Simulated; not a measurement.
# Molecular dynamics, with input and output: CH$_{5}$FGeSSi (part 1 of 3)

- system: CH$_{5}$FGeSSi
- method: RKS PBE-D4/def2-SVP

It belongs to a series of runs on one base structure; here: dynamics from the highest image of the converged band. Figures and captions count atoms from 1; the log counts them from 0 in places.

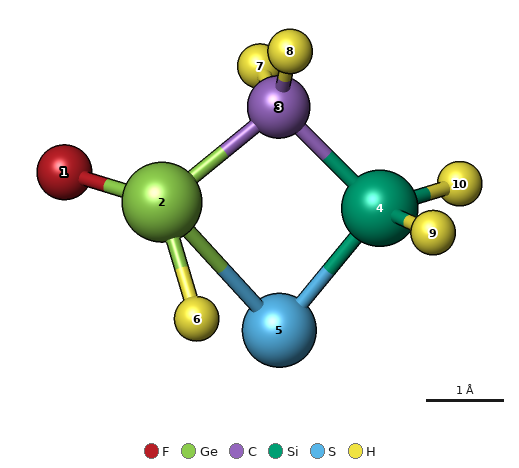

Fig. 1: The structure as given in the input (ball-and-stick view, seen on its broad side; atoms are numbered from 1 in the order of the input). Sticks mark near contacts.

The input
```yaml
crystal:
  periodic: [false, false, false]
  atoms:
    - { symbol: F, position_ang: [-0.886151, 0.462667, 2.741245] }
    - { symbol: Ge, position_ang: [-0.891766, -0.508266, 1.261911] }
    - { symbol: C, position_ang: [0.91009, -0.393512, 0.415552] }
    - { symbol: Si, position_ang: [0.330377, 0.259906, -1.270982] }
    - { symbol: S, position_ang: [-1.539546, 1.159277, -0.621604] }
    - { symbol: H, position_ang: [-2.11683, -0.460759, 0.197401] }
    - { symbol: H, position_ang: [1.439886, 0.39739, 0.986241] }
    - { symbol: H, position_ang: [1.487096, -1.338076, 0.453205] }
    - { symbol: H, position_ang: [0.123625, -0.893235, -2.215714] }
    - { symbol: H, position_ang: [1.226421, 1.263609, -1.944356] }
basis:
  gaussian: { orbitals: def2-SVP }
hamiltonian:
  xc: pbe
  dispersion: d4
md:
  timestep: 0.5
  n_steps: 200
  ensemble: nve
  temperature: 300.0
  initial_velocities: maxwell_boltzmann
  seed: 4593
```

Machine: 2 threads of AMD EPYC (Zen 3), 24 GiB of memory available, shared host.

Launched with:
```bash
dft run input.yaml --threads 2 --pin off --max-ram 3072MiB --backend cpu --events-out ev --progress --plain --runs-dir out
```

The program's output
```
Engine: dft, x86_64-unknown-linux-gnu
Functional definition: PBE
  parameter kappa = 0.804
  parameter beta = 0.06672455060314922
  exchange = pbe_x(kappa = kappa, mu = beta*pi^2/3)
  correlation = pbe_c(beta = beta)
1348 factors; their error is unknown
mean field evaluation 1: about -79020.8553 eV, gradient 6.5e1 eV
mean field evaluation 2: about -78990.9625 eV, gradient 1.3e2 eV
mean field evaluation 4: about -79028.6431 eV, gradient 2.0e1 eV
mean field evaluation 8: about -79030.0140 eV, gradient 1.9e-1 eV
mean field evaluation 16: about -79029.9130 eV, gradient 1.7e-3 eV
mean field -79029.91298337 eV, -2904.2957337397 hartree, gradient 8.4e-6 eV, S^2 0.000000; 0 other end points of the search recorded, 0 dependent functions left out
the calculation of the forces begins
reference -79029.91301886 eV, -2904.2957350441 hartree; 41, 41 occupied and 80, 80 virtual orbitals, 1348 factors
md step     0: t =     0.00 fs  T =   300.0 K  F+E_penalty+E_count = -79030.20975195 eV  E_kin = 0.310224 eV  conserved = -79029.89952795 eV  (31 SCF iters)
these checks for a lower state are left out or cut short: starts, cluster_reference, orbital_swaps, neighbouring_geometries, increment
1348 factors; their error is unknown
mean field -79029.90671565 eV, -2904.2955034055 hartree, gradient 2.7e-5 eV, S^2 0.000000; 0 other end points of the search recorded, 0 dependent functions left out
the calculation of the forces begins
reference -79029.90675116 eV, -2904.2955047103 hartree; 41, 41 occupied and 80, 80 virtual orbitals, 1348 factors
md step     1: t =     0.50 fs  T =   294.2 K  F+E_penalty+E_count = -79030.20362428 eV  E_kin = 0.304202 eV  conserved = -79029.89942203 eV  (33 SCF iters)
[... from here on the SCF iterations and repeated set-up lines of each step are left out, up to the last step ...]
md step     2: t =     1.00 fs  T =   278.4 K  F+E_penalty+E_count = -79030.18705185 eV  E_kin = 0.287932 eV  conserved = -79029.89911998 eV  (33 SCF iters)
md step     3: t =     1.50 fs  T =   257.3 K  F+E_penalty+E_count = -79030.16477656 eV  E_kin = 0.266061 eV  conserved = -79029.89871562 eV  (34 SCF iters)
md step     4: t =     2.00 fs  T =   236.7 K  F+E_penalty+E_count = -79030.14310657 eV  E_kin = 0.244756 eV  conserved = -79029.89835096 eV  (34 SCF iters)
md step     5: t =     2.50 fs  T =   222.0 K  F+E_penalty+E_count = -79030.12770583 eV  E_kin = 0.229544 eV  conserved = -79029.89816208 eV  (34 SCF iters)
md step     6: t =     3.00 fs  T =   216.0 K  F+E_penalty+E_count = -79030.12152137 eV  E_kin = 0.223312 eV  conserved = -79029.89820907 eV  (33 SCF iters)
md step     7: t =     3.50 fs  T =   218.0 K  F+E_penalty+E_count = -79030.12386663 eV  E_kin = 0.225421 eV  conserved = -79029.89844581 eV  (34 SCF iters)
md step     8: t =     4.00 fs  T =   224.7 K  F+E_penalty+E_count = -79030.13109352 eV  E_kin = 0.232338 eV  conserved = -79029.89875531 eV  (33 SCF iters)
md step     9: t =     4.50 fs  T =   231.5 K  F+E_penalty+E_count = -79030.13835981 eV  E_kin = 0.239344 eV  conserved = -79029.89901615 eV  (34 SCF iters)
md step    10: t =     5.00 fs  T =   234.4 K  F+E_penalty+E_count = -79030.14151420 eV  E_kin = 0.242363 eV  conserved = -79029.89915078 eV  (34 SCF iters)
md step    11: t =     5.50 fs  T =   231.3 K  F+E_penalty+E_count = -79030.13835833 eV  E_kin = 0.239224 eV  conserved = -79029.89913384 eV  (33 SCF iters)
md step    12: t =     6.00 fs  T =   222.5 K  F+E_penalty+E_count = -79030.12910566 eV  E_kin = 0.230127 eV  conserved = -79029.89897832 eV  (34 SCF iters)
md step    13: t =     6.50 fs  T =   210.3 K  F+E_penalty+E_count = -79030.11620350 eV  E_kin = 0.217479 eV  conserved = -79029.89872402 eV  (34 SCF iters)
md step    14: t =     7.00 fs  T =   198.5 K  F+E_penalty+E_count = -79030.10368554 eV  E_kin = 0.205251 eV  conserved = -79029.89843484 eV  (33 SCF iters)
md step    15: t =     7.50 fs  T =   191.4 K  F+E_penalty+E_count = -79030.09611717 eV  E_kin = 0.197919 eV  conserved = -79029.89819810 eV  (33 SCF iters)
md step    16: t =     8.00 fs  T =   192.6 K  F+E_penalty+E_count = -79030.09722455 eV  E_kin = 0.199125 eV  conserved = -79029.89809916 eV  (33 SCF iters)
md step    17: t =     8.50 fs  T =   203.4 K  F+E_penalty+E_count = -79030.10856618 eV  E_kin = 0.210380 eV  conserved = -79029.89818611 eV  (34 SCF iters)
md step    18: t =     9.00 fs  T =   222.8 K  F+E_penalty+E_count = -79030.12879245 eV  E_kin = 0.230349 eV  conserved = -79029.89844296 eV  (32 SCF iters)
md step    19: t =     9.50 fs  T =   246.7 K  F+E_penalty+E_count = -79030.15391470 eV  E_kin = 0.255128 eV  conserved = -79029.89878658 eV  (34 SCF iters)
md step    20: t =    10.00 fs  T =   270.3 K  F+E_penalty+E_count = -79030.17858593 eV  E_kin = 0.279482 eV  conserved = -79029.89910375 eV  (34 SCF iters)
md step    21: t =    10.50 fs  T =   288.8 K  F+E_penalty+E_count = -79030.19790246 eV  E_kin = 0.298619 eV  conserved = -79029.89928346 eV  (33 SCF iters)
md step    22: t =    11.00 fs  T =   299.7 K  F+E_penalty+E_count = -79030.20912735 eV  E_kin = 0.309873 eV  conserved = -79029.89925442 eV  (33 SCF iters)
md step    23: t =    11.50 fs  T =   303.4 K  F+E_penalty+E_count = -79030.21279531 eV  E_kin = 0.313789 eV  conserved = -79029.89900639 eV  (34 SCF iters)
md step    24: t =    12.00 fs  T =   303.9 K  F+E_penalty+E_count = -79030.21284583 eV  E_kin = 0.314243 eV  conserved = -79029.89860254 eV  (33 SCF iters)
md step    25: t =    12.50 fs  T =   307.0 K  F+E_penalty+E_count = -79030.21559790 eV  E_kin = 0.317424 eV  conserved = -79029.89817438 eV  (33 SCF iters)
md step    26: t =    13.00 fs  T =   319.0 K  F+E_penalty+E_count = -79030.22770201 eV  E_kin = 0.329824 eV  conserved = -79029.89787823 eV  (33 SCF iters)
md step    27: t =    13.50 fs  T =   344.2 K  F+E_penalty+E_count = -79030.25375065 eV  E_kin = 0.355926 eV  conserved = -79029.89782441 eV  (33 SCF iters, 3 dispersion substeps)
md step    28: t =    14.00 fs  T =   383.5 K  F+E_penalty+E_count = -79030.29461408 eV  E_kin = 0.396593 eV  conserved = -79029.89802119 eV  (32 SCF iters, 3 dispersion substeps)
md step    29: t =    14.50 fs  T =   434.1 K  F+E_penalty+E_count = -79030.34731821 eV  E_kin = 0.448940 eV  conserved = -79029.89837793 eV  (32 SCF iters, 3 dispersion substeps)
md step    30: t =    15.00 fs  T =   490.9 K  F+E_penalty+E_count = -79030.40641213 eV  E_kin = 0.507649 eV  conserved = -79029.89876291 eV  (32 SCF iters, 3 dispersion substeps)
md step    31: t =    15.50 fs  T =   548.2 K  F+E_penalty+E_count = -79030.46598587 eV  E_kin = 0.566918 eV  conserved = -79029.89906823 eV  (32 SCF iters, 3 dispersion substeps)
md step    32: t =    16.00 fs  T =   601.7 K  F+E_penalty+E_count = -79030.52139019 eV  E_kin = 0.622155 eV  conserved = -79029.89923534 eV  (31 SCF iters, 3 dispersion substeps)
md step    33: t =    16.50 fs  T =   648.8 K  F+E_penalty+E_count = -79030.57020305 eV  E_kin = 0.670950 eV  conserved = -79029.89925268 eV  (31 SCF iters, 3 dispersion substeps)
md step    34: t =    17.00 fs  T =   689.8 K  F+E_penalty+E_count = -79030.61246054 eV  E_kin = 0.713323 eV  conserved = -79029.89913713 eV  (31 SCF iters, 3 dispersion substeps)
md step    35: t =    17.50 fs  T =   726.7 K  F+E_penalty+E_count = -79030.65036643 eV  E_kin = 0.751434 eV  conserved = -79029.89893236 eV  (31 SCF iters, 3 dispersion substeps)
md step    36: t =    18.00 fs  T =   762.9 K  F+E_penalty+E_count = -79030.68756700 eV  E_kin = 0.788859 eV  conserved = -79029.89870794 eV  (31 SCF iters, 3 dispersion substeps)
md step    37: t =    18.50 fs  T =   802.1 K  F+E_penalty+E_count = -79030.72802359 eV  E_kin = 0.829475 eV  conserved = -79029.89854810 eV  (30 SCF iters, 3 dispersion substeps)
md step    38: t =    19.00 fs  T =   847.3 K  F+E_penalty+E_count = -79030.77466032 eV  E_kin = 0.876132 eV  conserved = -79029.89852878 eV  (31 SCF iters, 3 dispersion substeps)
md step    39: t =    19.50 fs  T =   898.9 K  F+E_penalty+E_count = -79030.82819362 eV  E_kin = 0.929511 eV  conserved = -79029.89868276 eV  (31 SCF iters, 3 dispersion substeps)
md step    40: t =    20.00 fs  T =   955.1 K  F+E_penalty+E_count = -79030.88664293 eV  E_kin = 0.987664 eV  conserved = -79029.89897885 eV  (30 SCF iters, 3 dispersion substeps)
md step    41: t =    20.50 fs  T =  1012.0 K  F+E_penalty+E_count = -79030.94579330 eV  E_kin = 1.046457 eV  conserved = -79029.89933644 eV  (31 SCF iters, 3 dispersion substeps)
md step    42: t =    21.00 fs  T =  1064.5 K  F+E_penalty+E_count = -79031.00045193 eV  E_kin = 1.100798 eV  conserved = -79029.89965352 eV  (31 SCF iters, 3 dispersion substeps)
md step    43: t =    21.50 fs  T =  1108.4 K  F+E_penalty+E_count = -79031.04605528 eV  E_kin = 1.146219 eV  conserved = -79029.89983650 eV  (31 SCF iters, 3 dispersion substeps)
md step    44: t =    22.00 fs  T =  1141.4 K  F+E_penalty+E_count = -79031.08013409 eV  E_kin = 1.180308 eV  conserved = -79029.89982561 eV  (30 SCF iters, 3 dispersion substeps)
md step    45: t =    22.50 fs  T =  1164.0 K  F+E_penalty+E_count = -79031.10324554 eV  E_kin = 1.203633 eV  conserved = -79029.89961225 eV  (30 SCF iters, 3 dispersion substeps)
md step    46: t =    23.00 fs  T =  1179.6 K  F+E_penalty+E_count = -79031.11906522 eV  E_kin = 1.219808 eV  conserved = -79029.89925749 eV  (30 SCF iters, 3 dispersion substeps)
md step    47: t =    23.50 fs  T =  1193.8 K  F+E_penalty+E_count = -79031.13338822 eV  E_kin = 1.234499 eV  conserved = -79029.89888886 eV  (30 SCF iters, 3 dispersion substeps)
md step    48: t =    24.00 fs  T =  1212.2 K  F+E_penalty+E_count = -79031.15212197 eV  E_kin = 1.253461 eV  conserved = -79029.89866075 eV  (30 SCF iters, 3 dispersion substeps)
md step    49: t =    24.50 fs  T =  1238.1 K  F+E_penalty+E_count = -79031.17894338 eV  E_kin = 1.280270 eV  conserved = -79029.89867377 eV  (30 SCF iters, 3 dispersion substeps)
md step    50: t =    25.00 fs  T =  1271.5 K  F+E_penalty+E_count = -79031.21377080 eV  E_kin = 1.314852 eV  conserved = -79029.89891909 eV  (30 SCF iters, 3 dispersion substeps)
md step    51: t =    25.50 fs  T =  1309.0 K  F+E_penalty+E_count = -79031.25287910 eV  E_kin = 1.353591 eV  conserved = -79029.89928850 eV  (29 SCF iters, 3 dispersion substeps)
md step    52: t =    26.00 fs  T =  1345.0 K  F+E_penalty+E_count = -79031.29052120 eV  E_kin = 1.390879 eV  conserved = -79029.89964246 eV  (29 SCF iters, 3 dispersion substeps)
md step    53: t =    26.50 fs  T =  1374.4 K  F+E_penalty+E_count = -79031.32107547 eV  E_kin = 1.421198 eV  conserved = -79029.89987712 eV  (30 SCF iters, 3 dispersion substeps)
md step    54: t =    27.00 fs  T =  1393.3 K  F+E_penalty+E_count = -79031.34070695 eV  E_kin = 1.440757 eV  conserved = -79029.89994963 eV  (29 SCF iters, 3 dispersion substeps)
md step    55: t =    27.50 fs  T =  1400.5 K  F+E_penalty+E_count = -79031.34811049 eV  E_kin = 1.448244 eV  conserved = -79029.89986659 eV  (29 SCF iters, 3 dispersion substeps)
md step    56: t =    28.00 fs  T =  1397.2 K  F+E_penalty+E_count = -79031.34445573 eV  E_kin = 1.444791 eV  conserved = -79029.89966478 eV  (30 SCF iters, 3 dispersion substeps)
md step    57: t =    28.50 fs  T =  1386.2 K  F+E_penalty+E_count = -79031.33281465 eV  E_kin = 1.433414 eV  conserved = -79029.89940027 eV  (30 SCF iters, 3 dispersion substeps)
md step    58: t =    29.00 fs  T =  1371.4 K  F+E_penalty+E_count = -79031.31724060 eV  E_kin = 1.418094 eV  conserved = -79029.89914677 eV  (29 SCF iters, 3 dispersion substeps)
md step    59: t =    29.50 fs  T =  1356.4 K  F+E_penalty+E_count = -79031.30157193 eV  E_kin = 1.402586 eV  conserved = -79029.89898569 eV  (30 SCF iters, 3 dispersion substeps)
md step    60: t =    30.00 fs  T =  1343.4 K  F+E_penalty+E_count = -79031.28815087 eV  E_kin = 1.389173 eV  conserved = -79029.89897835 eV  (29 SCF iters, 3 dispersion substeps)
md step    61: t =    30.50 fs  T =  1332.3 K  F+E_penalty+E_count = -79031.27686974 eV  E_kin = 1.377732 eV  conserved = -79029.89913797 eV  (29 SCF iters, 3 dispersion substeps)
md step    62: t =    31.00 fs  T =  1320.6 K  F+E_penalty+E_count = -79031.26498407 eV  E_kin = 1.365567 eV  conserved = -79029.89941751 eV  (30 SCF iters, 3 dispersion substeps)
md step    63: t =    31.50 fs  T =  1303.7 K  F+E_penalty+E_count = -79031.24787948 eV  E_kin = 1.348160 eV  conserved = -79029.89971974 eV  (29 SCF iters, 3 dispersion substeps)
md step    64: t =    32.00 fs  T =  1277.1 K  F+E_penalty+E_count = -79031.22058898 eV  E_kin = 1.320656 eV  conserved = -79029.89993314 eV  (29 SCF iters, 3 dispersion substeps)
md step    65: t =    32.50 fs  T =  1237.4 K  F+E_penalty+E_count = -79031.17954260 eV  E_kin = 1.279574 eV  conserved = -79029.89996812 eV  (30 SCF iters, 3 dispersion substeps)
md step    66: t =    33.00 fs  T =  1183.9 K  F+E_penalty+E_count = -79031.12399278 eV  E_kin = 1.224212 eV  conserved = -79029.89978053 eV  (30 SCF iters, 3 dispersion substeps)
md step    67: t =    33.50 fs  T =  1119.1 K  F+E_penalty+E_count = -79031.05666871 eV  E_kin = 1.157271 eV  conserved = -79029.89939781 eV  (30 SCF iters, 3 dispersion substeps)
md step    68: t =    34.00 fs  T =  1048.6 K  F+E_penalty+E_count = -79030.98330829 eV  E_kin = 1.084380 eV  conserved = -79029.89892810 eV  (30 SCF iters, 3 dispersion substeps)
md step    69: t =    34.50 fs  T =   979.1 K  F+E_penalty+E_count = -79030.91098728 eV  E_kin = 1.012460 eV  conserved = -79029.89852695 eV  (30 SCF iters, 3 dispersion substeps)
md step    70: t =    35.00 fs  T =   916.2 K  F+E_penalty+E_count = -79030.84572771 eV  E_kin = 0.947396 eV  conserved = -79029.89833168 eV  (30 SCF iters, 3 dispersion substeps)
md step    71: t =    35.50 fs  T =   862.6 K  F+E_penalty+E_count = -79030.79042678 eV  E_kin = 0.892042 eV  conserved = -79029.89838467 eV  (30 SCF iters, 3 dispersion substeps)
md step    72: t =    36.00 fs  T =   817.7 K  F+E_penalty+E_count = -79030.74420050 eV  E_kin = 0.845585 eV  conserved = -79029.89861554 eV  (30 SCF iters, 3 dispersion substeps)
md step    73: t =    36.50 fs  T =   778.0 K  F+E_penalty+E_count = -79030.70342120 eV  E_kin = 0.804530 eV  conserved = -79029.89889168 eV  (30 SCF iters, 3 dispersion substeps)
md step    74: t =    37.00 fs  T =   739.4 K  F+E_penalty+E_count = -79030.66371779 eV  E_kin = 0.764624 eV  conserved = -79029.89909331 eV  (30 SCF iters, 3 dispersion substeps)
md step    75: t =    37.50 fs  T =   698.8 K  F+E_penalty+E_count = -79030.62182602 eV  E_kin = 0.722667 eV  conserved = -79029.89915940 eV  (30 SCF iters, 3 dispersion substeps)
md step    76: t =    38.00 fs  T =   655.2 K  F+E_penalty+E_count = -79030.57659172 eV  E_kin = 0.677506 eV  conserved = -79029.89908525 eV  (31 SCF iters, 3 dispersion substeps)
md step    77: t =    38.50 fs  T =   609.4 K  F+E_penalty+E_count = -79030.52910364 eV  E_kin = 0.630205 eV  conserved = -79029.89889875 eV  (31 SCF iters, 3 dispersion substeps)
md step    78: t =    39.00 fs  T =   564.4 K  F+E_penalty+E_count = -79030.48228130 eV  E_kin = 0.583639 eV  conserved = -79029.89864241 eV  (31 SCF iters, 3 dispersion substeps)
md step    79: t =    39.50 fs  T =   524.0 K  F+E_penalty+E_count = -79030.44019339 eV  E_kin = 0.541827 eV  conserved = -79029.89836674 eV  (32 SCF iters, 3 dispersion substeps)
md step    80: t =    40.00 fs  T =   492.3 K  F+E_penalty+E_count = -79030.40720355 eV  E_kin = 0.509068 eV  conserved = -79029.89813538 eV  (31 SCF iters, 3 dispersion substeps)
md step    81: t =    40.50 fs  T =   472.8 K  F+E_penalty+E_count = -79030.38694768 eV  E_kin = 0.488933 eV  conserved = -79029.89801465 eV  (30 SCF iters, 3 dispersion substeps)
md step    82: t =    41.00 fs  T =   467.3 K  F+E_penalty+E_count = -79030.38129445 eV  E_kin = 0.483242 eV  conserved = -79029.89805264 eV  (30 SCF iters, 3 dispersion substeps)
md step    83: t =    41.50 fs  T =   475.2 K  F+E_penalty+E_count = -79030.38961722 eV  E_kin = 0.491363 eV  conserved = -79029.89825407 eV  (31 SCF iters, 3 dispersion substeps)
md step    84: t =    42.00 fs  T =   493.4 K  F+E_penalty+E_count = -79030.40874694 eV  E_kin = 0.510179 eV  conserved = -79029.89856844 eV  (31 SCF iters, 3 dispersion substeps)
md step    85: t =    42.50 fs  T =   517.2 K  F+E_penalty+E_count = -79030.43376974 eV  E_kin = 0.534865 eV  conserved = -79029.89890505 eV  (31 SCF iters, 3 dispersion substeps)
md step    86: t =    43.00 fs  T =   541.9 K  F+E_penalty+E_count = -79030.45947660 eV  E_kin = 0.560321 eV  conserved = -79029.89915520 eV  (30 SCF iters, 3 dispersion substeps)
md step    87: t =    43.50 fs  T =   563.6 K  F+E_penalty+E_count = -79030.48205023 eV  E_kin = 0.582821 eV  conserved = -79029.89922947 eV  (30 SCF iters, 3 dispersion substeps)
md step    88: t =    44.00 fs  T =   581.5 K  F+E_penalty+E_count = -79030.50044250 eV  E_kin = 0.601352 eV  conserved = -79029.89909047 eV  (31 SCF iters, 3 dispersion substeps)
```

Cost: the PBE-D4/def2-SVP dynamics run behind this (10 atoms in its input) took 6.8 min (wall time) on 2 threads of AMD EPYC 7B13 (Zen 3). The machine was shared, so the time is rough. The program was a development build.
